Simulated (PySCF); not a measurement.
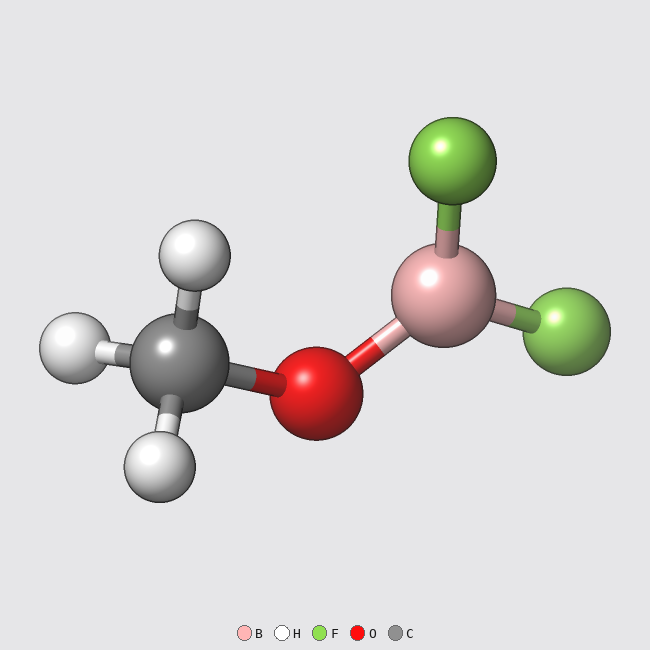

Figure made from data computed with PySCF.

A ball-and-stick model of a molecule.

What is the molecular formula?

CH3BF2O, 8 atoms: 1 carbon, 3 hydrogen, 1 boron, 2 fluorine and 1 oxygen.

Count the bonded pairs by element.

3 C–H, 2 B–F, 1 B–O, 1 C–O. Sticks follow a distance rule.

Run time: the PBE0-D4/def2-TZVP run behind this (8 atoms in its input) took 19 min of wall time on 4 threads of Intel Xeon at 2.5 GHz. The host was shared with other jobs, which can slow a run.
